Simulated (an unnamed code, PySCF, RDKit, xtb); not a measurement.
# Solving [CHFSi2]−, step by step

Task: start from the formula [CHFSi2]− (charge -1, odd number of electrons), draw up candidate structures, narrow them down in stages, and characterise the one that lies lowest at 298.15 K.

Plan: many cheap relaxations first (GFN2-xTB), then density-functional screening, relaxation at B3LYP-D3(BJ)/def2-SVPD, vibrations and a final energy. The numbers are computed, not measured.

7 further runs of the same task are left out: 1 for a known fault of the program, 6 set aside as unsound or not needed.

### Step 1. Candidates

All bonding patterns within simple valence rules are listed by program: one Lewis structure each, at most two rings and one unusual centre or charged pair. O–O, O–halogen and N–halogen bonds and N–N–N chains are not drawn. That gives 15 candidates.

c001 F[SiH]C#[Si-]; c003 F[Si]1C=[Si-]1; c033 F[Si]1=[C][SiH-]1; c130 F[C]=[Si]=[SiH-]; c154 F[Si@@H]1[C]=[Si-]1; c221 [C]#[Si-](F)[SiH]; c297 FC1[Si]=[Si-]1; c315 [C]#[SiH-][Si]F; c430 [CH]=[Si-](F)=[Si]; c604 [CH]=[Si]=[Si-]F; c756 [C]#[Si][SiH-]F; c806 F[Si]=C=[SiH-]; c807 F[C]=[SiH-]=[Si]; c834 FC1=[Si][SiH-]1; c900 F[CH][Si]#[Si-].

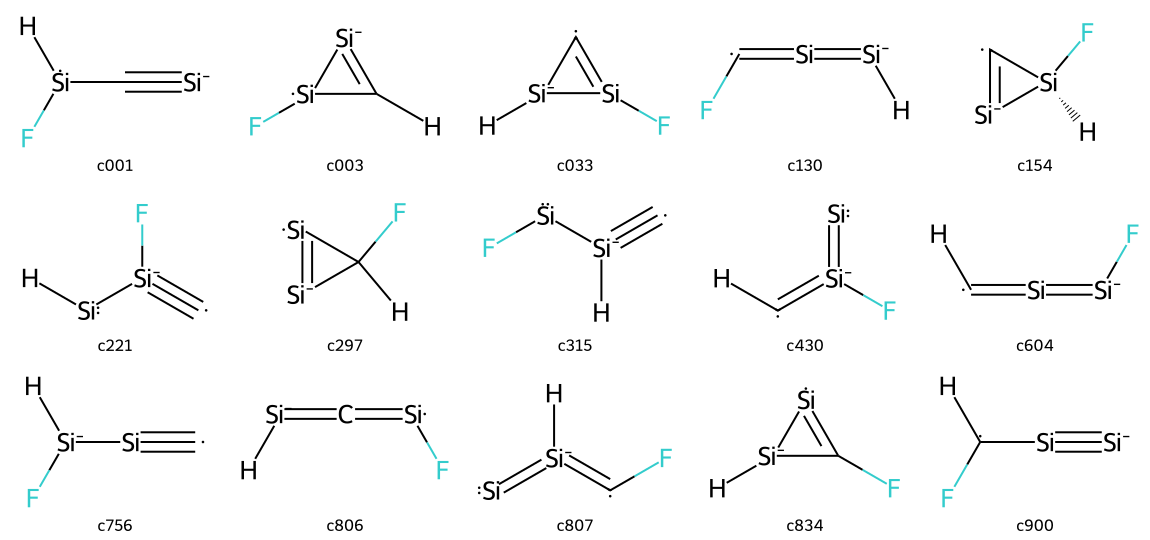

Structural formulas of the candidates.

Candidates are built by distance geometry, with a force field where one applies, in up to four conformers (letters a to d). 10 starts with atoms placed at random are added, to find patterns that the rules miss.

### Step 2. Search with GFN2-xTB

All 39 starts are relaxed the same way. One of them, c455 (atoms placed at random), in full:

start.xyz

```xyz
5
c455
C     -0.202610     1.478710     0.041020
F     -0.838620    -0.410510     1.008610
Si    -0.499700    -1.698710     0.291250
Si    -1.721890     0.377130    -0.672020
H      1.239660     1.469710     0.014970
```

Command:

```
xtb start.xyz --gfn 2 --opt --chrg -1 --uhf 1
```

What it wrote, cut to the lines that bear on the results:

```text
* xtb version 6.7.1
[...]
          :  # basis functions                  29          :
[...]
          :  # electrons                        21          :
[...]
          :  Hamiltonian                  GFN2-xTB          :
[...]
          :  net charge                         -1          :
          :  unpaired electrons                  1          :
[...]
   *** convergence criteria satisfied after 27 iterations ***
[...]
   *** GEOMETRY OPTIMIZATION CONVERGED AFTER 27 ITERATIONS ***
[...]
   *** convergence criteria satisfied after 3 iterations ***
[...]
         ::                     SUMMARY                     ::
         :::::::::::::::::::::::::::::::::::::::::::::::::::::
         :: total energy             -10.874366188437 Eh    ::
         :: gradient norm              0.000644195315 Eh/a0 ::
         :: HOMO-LUMO gap              1.086537322484 eV    ::
         ::.................................................::
         :: SCC energy               -10.950986861646 Eh    ::
         :: -> isotropic ES            0.178979566123 Eh    ::
         :: -> anisotropic ES          0.008391772477 Eh    ::
         :: -> anisotropic XC         -0.035400650997 Eh    ::
         :: -> dispersion             -0.003562639365 Eh    ::
         :: repulsion energy           0.076620673209 Eh    ::
         :: add. restraining           0.000000000000 Eh    ::
         :: total charge              -0.999999999962 e     ::
         :::::::::::::::::::::::::::::::::::::::::::::::::::::
[...]
        11        1.0000           -0.0292637              -0.7963 (HOMO)
        12                          0.0106658               0.2902 (LUMO)
[...]
     #   Z          covCN         q      C6AA      α(0)
     1   6 C        1.811    -0.390    43.857    10.701
     2   9 F        0.676    -0.586    16.122     4.740
     3  14 Si       1.643     0.065   202.168    30.239
     4  14 Si       1.854     0.008   203.743    30.334
     5   1 H        0.924    -0.097     5.467     3.656
[...]
     #   Z sym  total        # sym  WBO       # sym  WBO       # sym  WBO
 ---------------------------------------------------------------------------
     1   6 C    3.678 --     4 Si   2.476     5 H    0.941     3 Si   0.255
     2   9 F    0.726 --     3 Si   0.701
     3  14 Si   2.581 --     4 Si   1.615     2 F    0.701     1 C    0.255
     4  14 Si   4.148 --     1 C    2.476     3 Si   1.615
     5   1 H    0.990 --     1 C    0.941
 ---------------------------------------------------------------------------
[...]
molecular dipole:
                 x           y           z       tot (Debye)
 q only:        1.883      -0.324      -1.456
   full:        1.609      -0.661      -1.080       5.204
molecular quadrupole (traceless):
[...]
          | TOTAL ENERGY              -10.874366188437 Eh   |
          | GRADIENT NORM               0.000644195315 Eh/α |
          | HOMO-LUMO GAP               1.086537322484 eV   |
           -------------------------------------------------
[...]
```

### Step 3. Distinct minima at GFN2-xTB

39 of the 39 relaxations converged; 20 ended on a minimum already found. 19 distinct structures remain:

```csv
label,start,SMILES after,spin,energy (kcal/mol),note
c604b,drawn and random,[CH]=[Si]=[Si-]F,doublet,0.0,
c904,random and drawn,F[SiH]C#[Si-],doublet,4.4,
c154b,drawn,F[SiH]C#[Si-],doublet,4.7,
c756b,drawn,[C]#[Si][SiH-]F,doublet,6.6,
c003a,drawn and random,F[Si]1C=[Si-]1,doublet,8.4,
c003b,drawn,F[Si]1C=[Si-]1,doublet,8.5,
c034,random and drawn,[F][Si][C][Si].[H] ‡,doublet,11.1,fell apart
c806b,drawn,F[Si]=C=[SiH-],doublet,13.7,
c430b,drawn,[CH]=[Si-](F)=[Si],doublet,14.8,
c806a,drawn,F[Si]=C=[SiH-],doublet,15.3,
c226,random and drawn,[C]#[Si-](F)[SiH],doublet,26.5,
c900a,drawn and random,F[CH][Si]#[Si-],doublet,29.9,
c807b,drawn,[F][C][Si][Si].[H] ‡,doublet,33.4,loosely bound
c130a,drawn,[F][C][Si][Si].[H] ‡,doublet,33.5,loosely bound
c297b,drawn,FC1[Si]=[Si-]1,doublet,34.9,
c993,random,[F][C]1[Si][Si]1.[H] ‡,doublet,40.2,fell apart
c834a,drawn,[F][C]([Si])[Si].[H] ‡,doublet,40.7,fell apart
c834b,drawn,[F][C]([Si])[SiH] ‡,doublet,47.6,bonds changed
c380,random,[F][C]1[Si][SiH]1 ‡,doublet,48.7,
```

‡ marks the bonded skeleton alone, with all bonds drawn single: no Lewis structure was assigned that passes a check against the bond lengths.

GFN2-xTB has no spin polarisation, so it can't rank spin states and is rough for open shells.

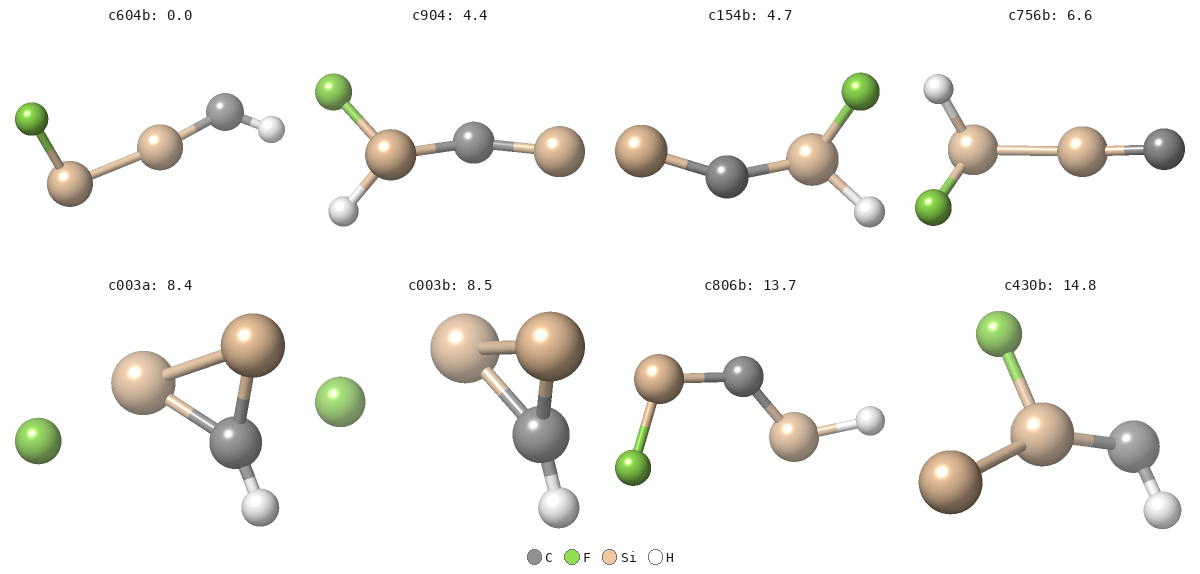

The 8 lowest minima that did not fall apart, with their GFN2-xTB energies in kcal/mol.

### Step 4. Second filter: single points

A choice of the minima (the low ones first, few conformers of a pattern, up to a cap) and the lowest that fell apart get a single point at r2SCAN-D4/def2-SVPD on the tight-binding geometry, and one at HF/STO-3G for comparison. The first, c604b:

input.yaml

```yaml
crystal:
  periodic: [false, false, false]
  atoms:
    - {symbol: C, position_ang: [-1.819001, -3.203371, -0.641429]}
    - {symbol: F, position_ang: [-0.379241, -1.057950, 3.238340]}
    - {symbol: Si, position_ang: [-1.788731, -1.925152, 0.502715]}
    - {symbol: Si, position_ang: [-1.440032, -0.268068, 1.904618]}
    - {symbol: H, position_ang: [-2.625582, -3.532988, -1.309309]}
basis:
  gaussian:
    orbitals: def2-SVPD
total_charge: -1
magnetization:
  spin_polarized: true
  initial_magnetization: 1
hamiltonian:
  xc: {name: r2SCAN}
  dispersion: d4
scf:
  lower_state_search: off
output:
  orbitals: {seedname: orbitals}
```

Command:

```
dft run input.yaml --threads 2 --pin off --max-ram 4350MiB --events-out events.jsonl --progress --plain --runs-dir runs
```

What it wrote, cut to the lines that bear on the results:

```text
Warning: RAYON_NUM_THREADS=2 ignored (pool sized by the plan → 2); use --threads N
Functional definition: r2SCAN
  name "r2SCAN"
[...]
874 factors; their error is unknown
[...]
mean field -19512.62928441 eV, -717.0759000669 hartree, gradient 2.2e-6 eV, S^2 0.831014; 0 other end points of the search recorded, 0 dependent functions left out
reference -19512.62930131 eV, -717.0759006881 hartree; 23, 22 occupied and 76, 77 virtual orbitals, 874 factors
Total energy: -19512.66117810 eV, -717.0770721384 hartree
Checks for a lower state left out: stability, starts, cluster_reference, orbital_swaps, neighbouring_geometries, increment
```

Run time: 1.8 s. Hardware: 2 threads of Intel Xeon 6975P-C (Granite Rapids), shared host.

Relative energies in kcal/mol, each column from its lowest structure that stays in one piece:

```
label                SMILES     spin  GFN2-xTB  HF/STO-3G  r2SCAN-D4/def2-SVPD
c003b        F[Si]1C=[Si-]1  doublet       8.5        1.2                  0.0
c003a        F[Si]1C=[Si-]1  doublet       8.4        3.8                  1.2
 c904         F[SiH]C#[Si-]  doublet       4.4        0.0                  2.3
c154b         F[SiH]C#[Si-]  doublet       4.7        1.0                  2.9
c806a        F[Si]=C=[SiH-]  doublet      15.3       18.9                 22.7
c806b        F[Si]=C=[SiH-]  doublet      13.7       27.1                 26.2
c604b      [CH]=[Si]=[Si-]F  doublet       0.0       19.4                 37.7
 c034  [F][Si][C][Si].[H] ‡  doublet      11.1       55.8                 43.2
c430b    [CH]=[Si-](F)=[Si]  doublet      14.8       38.8                 47.5
c900a       F[CH][Si]#[Si-]  doublet      29.9       19.4                 52.3
c756b       [C]#[Si][SiH-]F  doublet       6.6       30.5                 64.3
 c226     [C]#[Si-](F)[SiH]  doublet      26.5       58.8                 72.6
```

‡ marks the bonded skeleton alone, with all bonds drawn single: no Lewis structure was assigned that passes a check against the bond lengths.

### Step 5. A second chance for lost patterns

Some ordinary bonding patterns rearranged or fell apart under GFN2-xTB. Their starts are relaxed at r2SCAN-D4/def2-SVPD instead (label ending in r). The first, c130ar:

input.yaml

```yaml
crystal:
  periodic: [false, false, false]
  atoms:
    - symbol: C
      position_ang: [-3.313399, -2.396827, 0.515196]
    - symbol: F
      position_ang: [-4.413472, -2.247576, -0.242869]
    - symbol: Si
      position_ang: [-1.780750, -2.546353, 1.515625]
    - symbol: Si
      position_ang: [-0.099103, -1.300090, 0.563933]
    - symbol: H
      position_ang: [1.148783, -1.375758, 1.317189]
basis:
  gaussian: {orbitals: def2-SVPD}
total_charge: -1
magnetization: {spin_polarized: true, initial_magnetization: 1}
hamiltonian: {xc: {name: r2SCAN}, dispersion: d4}
relax: {f_tol: 0.01}
output: {orbitals: {seedname: orbitals}}
```

Command:

```
dft run input.yaml --threads 2 --pin off --max-ram 4350MiB --events-out events.jsonl --progress --plain --runs-dir runs
```

What it wrote, cut to the lines that bear on the results:

```text
Warning: RAYON_NUM_THREADS=2 ignored (pool sized by the plan → 2); use --threads N
[...]
Functional definition: r2SCAN
  name "r2SCAN"
[...]
874 factors; their error is unknown
[...]
mean field -19510.54232257 eV, -716.9992056340 hartree, gradient 3.4e-5 eV, S^2 1.394776; 7 other end points of the search recorded, 0 dependent functions left out
[...]
reference -19510.54234125 eV, -716.9992063203 hartree; 23, 22 occupied and 76, 77 virtual orbitals, 874 factors
relax step   1: F+E_penalty+E_count = -19510.57564442 eV  Δ(F+E_penalty+E_count) = +0.000e0 eV  max|allowed force component| = 2.123e0 eV/Å  Δτ_max = 0.0000 Å  (277 SCF iters, accepted)
[...]
relax step   4: F+E_penalty+E_count = -19511.24126979 eV  Δ(F+E_penalty+E_count) = -1.162e-1 eV  max|allowed force component| = 1.184e0 eV/Å  Δτ_max = 0.2000 Å  (68 SCF iters, accepted)
[...]
relax step  13: F+E_penalty+E_count = -19511.32508631 eV  Δ(F+E_penalty+E_count) = -3.070e-5 eV  max|allowed force component| = 6.231e-3 eV/Å  Δτ_max = 0.0066 Å  (56 SCF iters, accepted)
874 factors; their error is unknown
[...]
mean field -19511.29231724 eV, -717.0267674296 hartree, gradient 2.2e-5 eV, S^2 0.828700; 6 other end points of the search recorded, 0 dependent functions left out
[...]
reference -19511.29233539 eV, -717.0267680967 hartree; 23, 22 occupied and 76, 77 virtual orbitals, 874 factors
Total energy: -19511.32510446 eV, -717.0279723377 hartree
Atom 0 at    -3.277357    -2.259068     0.332825 Å, force    -0.000353     0.006231     0.002567 eV/Å
Atom 1 at    -4.554130    -2.617722     0.223972 Å, force    -0.000503    -0.005084    -0.002490 eV/Å
Atom 2 at    -1.738199    -2.178671     1.003638 Å, force    -0.000402     0.000619     0.000743 eV/Å
Atom 3 at     0.214404    -1.098896     0.431544 Å, force     0.000357    -0.001439    -0.000191 eV/Å
Atom 4 at     0.897340    -1.712247     1.677096 Å, force     0.000902    -0.000326    -0.000629 eV/Å
Dipole moment:    -0.594470    -0.250084     0.066222 e Å
```

Wall time 55 s (2 threads of Intel Xeon 6975P-C (Granite Rapids), shared host).

Energies at r2SCAN-D4/def2-SVPD after that relaxation, from the lowest structure of the screen (which was not relaxed at this level):

```csv
label,SMILES,spin,energy (kcal/mol)
c130ar,[F][C][Si][SiH] ‡,doublet,68.5
```

‡ marks the bonded skeleton alone, with all bonds drawn single: no Lewis structure was assigned that passes a check against the bond lengths.

### Step 6. Relaxing the best candidates

4 candidates are relaxed at B3LYP-D3(BJ)/def2-SVPD (chosen among the lowest in one piece). The first, c003b:

input.yaml

```yaml
crystal:
  periodic: [false, false, false]
  atoms:
    - {symbol: C, position_ang: [-1.007817, -1.579246, 0.789932]}
    - {symbol: F, position_ang: [-2.986978, -3.602270, -0.477729]}
    - {symbol: Si, position_ang: [-2.758680, -1.776989, 0.277606]}
    - {symbol: Si, position_ang: [-1.799641, -1.360276, 2.390480]}
    - {symbol: H, position_ang: [0.012574, -1.756700, 0.414171]}
basis:
  gaussian: {orbitals: def2-SVPD}
total_charge: -1
magnetization: {spin_polarized: true, initial_magnetization: 1}
hamiltonian: {xc: {name: B3LYP}, dispersion: d3bj}
relax: {f_tol: 0.003}
```

Command:

```
dft run input.yaml --threads 2 --pin off --max-ram 4350MiB --events-out events.jsonl --progress --plain --runs-dir runs
```

What it wrote, cut to the lines that bear on the results:

```text
Warning: RAYON_NUM_THREADS=2 ignored (pool sized by the plan → 2); use --threads N
[...]
Functional definition: B3LYP
  name "B3LYP"
[...]
1000 factors; integrals over basis functions are off by at most 3.0e-4 eV
[...]
mean field -19518.42519175 eV, -717.2888957332 hartree, gradient 6.1e-5 eV, S^2 0.761125; 2 other end points of the search recorded, 0 dependent functions left out
[...]
reference -19518.42542634 eV, -717.2889043540 hartree; 23, 22 occupied and 76, 77 virtual orbitals, 1000 factors
relax step   1: F+E_penalty+E_count = -19518.68615469 eV  Δ(F+E_penalty+E_count) = +0.000e0 eV  max|allowed force component| = 1.874e0 eV/Å  Δτ_max = 0.0000 Å  (45 SCF iters, accepted)
[...]
relax step   4: F+E_penalty+E_count = -19519.06651274 eV  Δ(F+E_penalty+E_count) = -1.383e-1 eV  max|allowed force component| = 3.581e-1 eV/Å  Δτ_max = 0.2000 Å  (39 SCF iters, accepted)
[...]
1000 factors; integrals over basis functions are off by at most 3.1e-4 eV
[...]
mean field -19518.84002850 eV, -717.3041407023 hartree, gradient 4.5e-5 eV, S^2 0.760201; 1 other end points of the search recorded, 0 dependent functions left out
[...]
reference -19518.84026319 eV, -717.3041493272 hartree; 23, 22 occupied and 76, 77 virtual orbitals, 1000 factors
Total energy: -19519.10427912 eV, -717.3138517337 hartree
Atom 0 at    -1.138449    -1.603103     0.818222 Å, force    -0.000665    -0.001756     0.001357 eV/Å
Atom 1 at    -2.774099    -3.460026    -0.529434 Å, force     0.000497    -0.000977    -0.000342 eV/Å
Atom 2 at    -2.842418    -1.885338     0.211123 Å, force    -0.000459     0.001698     0.000169 eV/Å
Atom 3 at    -1.626963    -1.242363     2.488977 Å, force     0.000323     0.000328    -0.000618 eV/Å
Atom 4 at    -0.158614    -1.884652     0.405572 Å, force     0.000304     0.000708    -0.000566 eV/Å
Dipole moment:     0.227113    -0.048622    -0.136800 e Å
```

Run time: 29 s. Hardware: 2 threads of Intel Xeon 6975P-C (Granite Rapids), shared host.

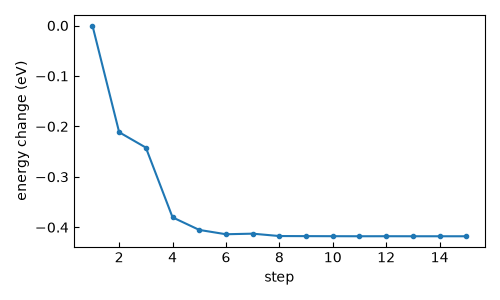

Energy along the run, all evaluated steps.

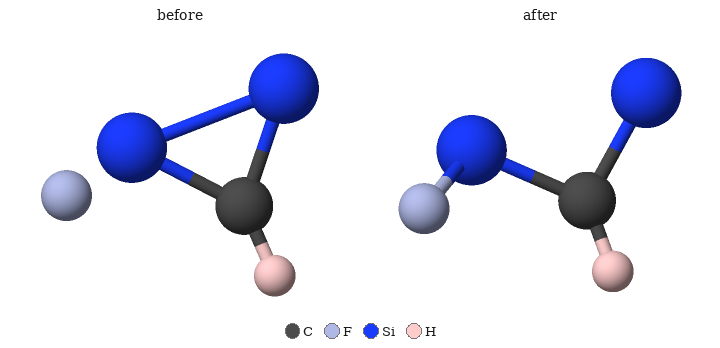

Before and after, at one scale.

After the run. Bond lengths: C1–Si3 1.831 Å, F2–Si3 1.741 Å, C1–Si4 1.778 Å, C1–H5 1.100 Å. Angles: C1–Si3–F2 104.1°, Si3–C1–Si4 95.0°, Si3–C1–H5 131.7°, Si4–C1–H5 130.5°. A long bond or contact: Si3–Si4 2.661 Å.

### Step 7. Ranking at B3LYP-D3(BJ)/def2-SVPD

| label | spin | r2SCAN-D4/def2-SVPD (kcal/mol) | B3LYP-D3(BJ)/def2-SVPD, relaxed (kcal/mol) | time | note |
| --- | --- | --- | --- | --- | --- |
| c003b | doublet | 0.0 | 0.0 | 29 s |  |
| c003a | doublet | 1.2 | 0.0 | 29 s | same minimum as c003b |
| c154b | doublet | 2.9 | 8.2 | 20 s | same minimum as c904 |
| c904 | doublet | 2.3 | 8.2 | 21 s |  |

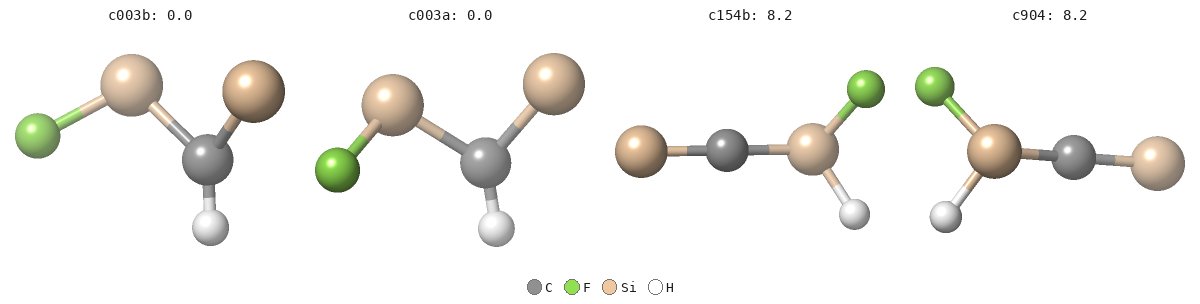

The relaxed structures, with energies at B3LYP-D3(BJ)/def2-SVPD in kcal/mol.

### Step 8. Harmonic analysis of the finalists

The lowest few in one piece go on as finalists. Harmonic vibrations at B3LYP-D3(BJ)/def2-SVPD test each finalist and give the zero-point energy and the thermal terms. The first, c003b:

input.yaml

```yaml
crystal:
  periodic: [false, false, false]
  atoms:
    - {symbol: C, position_ang: [-1.138449, -1.603103, 0.818222]}
    - {symbol: F, position_ang: [-2.774099, -3.460026, -0.529434]}
    - {symbol: Si, position_ang: [-2.842418, -1.885338, 0.211123]}
    - {symbol: Si, position_ang: [-1.626963, -1.242363, 2.488977]}
    - {symbol: H, position_ang: [-0.158614, -1.884652, 0.405572]}
basis:
  gaussian: {orbitals: def2-SVPD}
total_charge: -1
magnetization: {spin_polarized: true, initial_magnetization: 1}
hamiltonian: {xc: {name: B3LYP}, dispersion: d3bj}
scf: {lower_state_search: "off"}
phonons: {}
```

Command:

```
dft run input.yaml --threads 2 --pin off --max-ram 4350MiB --events-out events.jsonl --progress --plain --runs-dir runs
```

What it wrote, cut to the lines that bear on the results:

```text
Warning: RAYON_NUM_THREADS=2 ignored (pool sized by the plan → 2); use --threads N
Functional definition: B3LYP
  name "B3LYP"
[...]
998 factors; integrals over basis functions are off by at most 3.2e-4 eV
[...]
mean field -19518.84002582 eV, -717.3041406039 hartree, gradient 2.9e-6 eV, S^2 0.760201; 0 other end points of the search recorded, 0 dependent functions left out
[...]
reference -19518.84026049 eV, -717.3041492280 hartree; 23, 22 occupied and 76, 77 virtual orbitals, 998 factors
[...]
998 factors; integrals over basis functions are off by at most 3.2e-4 eV
mean field -19518.83989897 eV, -717.3041359424 hartree, gradient 2.6e-6 eV, S^2 0.760204; 0 other end points of the search recorded, 0 dependent functions left out
[...]
reference -19518.84013366 eV, -717.3041445670 hartree; 23, 22 occupied and 76, 77 virtual orbitals, 998 factors
[...]
998 factors; integrals over basis functions are off by at most 3.2e-4 eV
[...]
mean field -19518.84001403 eV, -717.3041401706 hartree, gradient 2.6e-6 eV, S^2 0.760200; 0 other end points of the search recorded, 0 dependent functions left out
[...]
reference -19518.84024869 eV, -717.3041487943 hartree; 23, 22 occupied and 76, 77 virtual orbitals, 998 factors
Total energy: -19519.10427643 eV, -717.3138516346 hartree
Atom 0 at    -1.138449    -1.603103     0.818222 Å, force    -0.000609    -0.001753     0.001312 eV/Å
Atom 1 at    -2.774099    -3.460026    -0.529434 Å, force     0.000474    -0.000755    -0.000264 eV/Å
Atom 2 at    -2.842418    -1.885338     0.211123 Å, force    -0.000433     0.001477     0.000152 eV/Å
Atom 3 at    -1.626963    -1.242363     2.488977 Å, force     0.000250     0.000331    -0.000622 eV/Å
Atom 4 at    -0.158614    -1.884652     0.405572 Å, force     0.000318     0.000701    -0.000578 eV/Å
Dipole moment:     0.227111    -0.048619    -0.136799 e Å
Vibrations: 72.23 169.91 270.58 583.26 623.58 724.78 787.12 860.16 3072.72 cm⁻¹, zero-point energy 0.444132 eV
Checks for a lower state left out: stability, starts, cluster_reference, orbital_swaps, neighbouring_geometries, increment
```

Run time: 33 s. Hardware: 2 threads of Intel Xeon 6975P-C (Granite Rapids), shared host.

### Step 9. Zero-point energy and free-energy terms

At 298.15 K and 1 atm, ideal gas, rigid rotor and harmonic oscillator:

| label | SMILES | spin | point group | lowest mode (cm⁻¹) | zero-point (kcal/mol) | G − E (kcal/mol) |
| --- | --- | --- | --- | --- | --- | --- |
| c003b | F[Si]1C=[Si-]1 | doublet | C1 | 72 | 10.2 | -9.0 |
| c904 | F[SiH]C#[Si-] | doublet | C1 | 95 | 9.4 | -9.8 |

Chiral structures get −RT ln 2 for their mirror image.

[end of part 1 of 2]
